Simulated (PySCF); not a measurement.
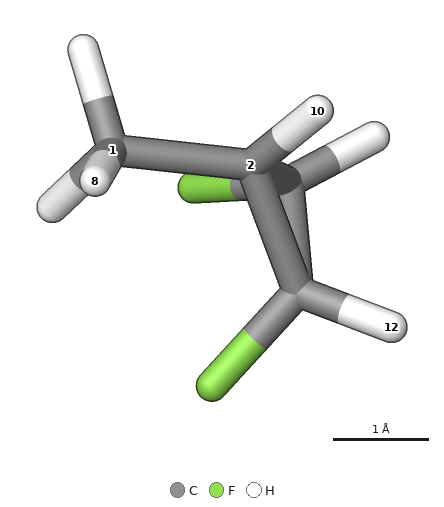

**Figure 1.** The input geometry (stick view, seen at a tilt; atoms are numbered from 1 in the order of the input).

**Run report: C₄H₆F₂, NMR shielding calculation**

System: C₄H₆F₂.
Method: GIAO PBE0/pcSseg-1 NMR shielding, non-relativistic, IEF-PCM chloroform (PySCF 2.14.0).

The geometry comes from this level: PBE0-D3(BJ)/def2-SVP. Figures and captions count atoms from 1; the log counts them from 0 in places.

What the program printed:
```
coarse grid: 10240 points
cycle   1  E = -355.1606682571  dE =  8.159e-01  |g| = 5.794e-01  |ddm| = 2.950e+00
cycle   2  E = -355.1228194914  dE =  3.785e-02  |g| = 7.811e-01  |ddm| = 8.376e-01
cycle   3  E = -355.2163947754  dE = -9.358e-02  |g| = 6.010e-02  |ddm| = 5.142e-01
cycle   4  E = -355.2169635991  dE = -5.688e-04  |g| = 2.638e-02  |ddm| = 5.606e-02
cycle   5  E = -355.2171213386  dE = -1.577e-04  |g| = 5.710e-03  |ddm| = 2.499e-02
cycle   6  E = -355.2171282373  dE = -6.899e-06  |g| = 1.557e-03  |ddm| = 5.365e-03
final grid: 100272 points
cycle   7  E = -355.2652144942  dE = -3.607e-05  |g| = 7.605e-03  |ddm| = 2.786e-02
cycle   8  E = -355.2652051923  dE =  9.302e-06  |g| = 1.062e-02  |ddm| = 1.377e-02
cycle   9  E = -355.2652272354  dE = -2.204e-05  |g| = 8.272e-04  |ddm| = 7.410e-03
cycle  10  E = -355.2652273548  dE = -1.195e-07  |g| = 1.986e-04  |ddm| = 7.002e-04
cycle  11  E = -355.2652273611  dE = -6.285e-09  |g| = 5.104e-05  |ddm| = 1.575e-04
cycle  12  E = -355.2652273617  dE = -5.713e-10  |g| = 1.396e-05  |ddm| = 4.925e-05
```

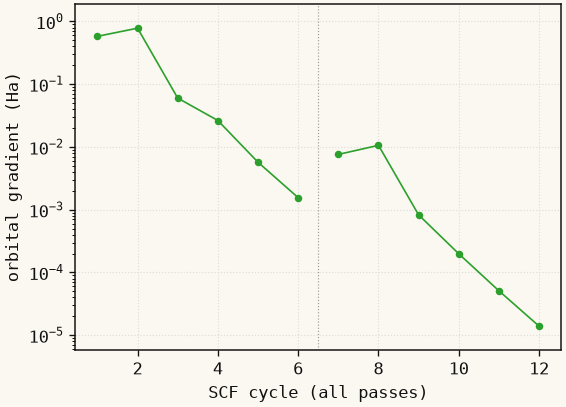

**Figure 2.** Convergence of the self-consistent field: orbital gradient against the SCF cycle. The dotted line marks the change from a coarse to the final integration grid. The first 6 cycles use a coarse grid, the final grid takes over at cycle 7, and the field converges after 12 cycles in all.

```
converged SCF energy = -355.2652273617

GIAO shielding tensors (ppm)
atom      isotropic    diamagn.    paramagn.     s11        s22        s33       span
  0 C      180.087     244.011     -63.925    170.843    182.600    186.817     15.974
  1 C      168.988     251.962     -82.974    141.957    155.593    209.412     67.455
  2 C      114.283     245.326    -131.042     63.344     89.137    190.370    127.026
  3 F      450.792     471.894     -21.102    417.362    443.349    491.667     74.305
  4 C      114.245     245.331    -131.086     63.272     89.135    190.326    127.054
  5 F      450.858     471.886     -21.028    417.269    443.452    491.853     74.583
  6 H       30.090      28.882       1.208     25.300     29.624     35.345     10.045
  7 H       29.973      27.993       1.980     25.029     27.211     37.679     12.651
  8 H       29.972      27.992       1.980     25.038     27.196     37.683     12.645
  9 H       30.430      30.629      -0.199     23.961     27.261     40.069     16.108
 10 H       26.983      29.255      -2.272     21.612     25.873     33.463     11.851
 11 H       26.983      29.258      -2.275     21.612     25.876     33.460     11.847
```

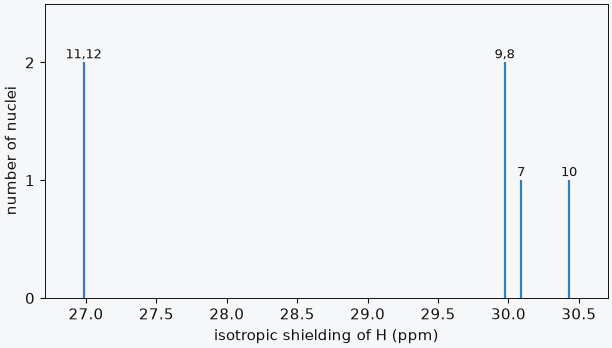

**Figure 3.** Isotropic shieldings of the hydrogen nuclei in this fixed geometry, labelled by atom number; shielding grows to the right, so chemical shift grows to the left. The least shielded is H11 (27.0 ppm), the most shielded H10 (30.4 ppm).

This output came from the following input.

Input:
```
{"job": {"xc": "PBE0", "basis": "pcSseg-1", "solvent": "chloroform", "kind": "nmr", "pop": false}, "charge": 0, "multiplicity": 1}
C      1.349669    -0.448874     0.335374
C      0.296171     0.341585    -0.393285
C     -0.933687     0.789780     0.347173
F     -1.050630     0.415947     1.641943
C     -1.037593    -0.292474    -0.677274
F     -1.240488    -1.548685    -0.218370
H      0.897144    -1.109443     1.085675
H      1.922675    -1.072526    -0.366850
H      2.051950     0.222686     0.851354
H      0.665517     1.031794    -1.160184
H     -1.369267     1.776826     0.156172
H     -1.550262    -0.107303    -1.627755
```

The first line tells a small driver script what to run in PySCF; the rest is the geometry in Å.

Run as:
```bash
OMP_NUM_THREADS=1 python <driver script> task.json out
```

Summary:

- outcome: converged
- total energy: −355.265227 hartree
- HOMO: −7.92 eV
- LUMO: 1.18 eV
- dipole moment: 3.15 D
- isotropic shielding, C: 114.2 to 180.1 ppm
- isotropic shielding, F: 450.8 to 450.9 ppm
- isotropic shielding, H: 27.0 to 30.4 ppm
- hardware: 1 CPU thread, shared host
- wall time: 12 s
- peak memory: 0.74 GiB

Hardware used: one thread of Intel Xeon at 2.7 GHz. The machine was shared with other jobs.
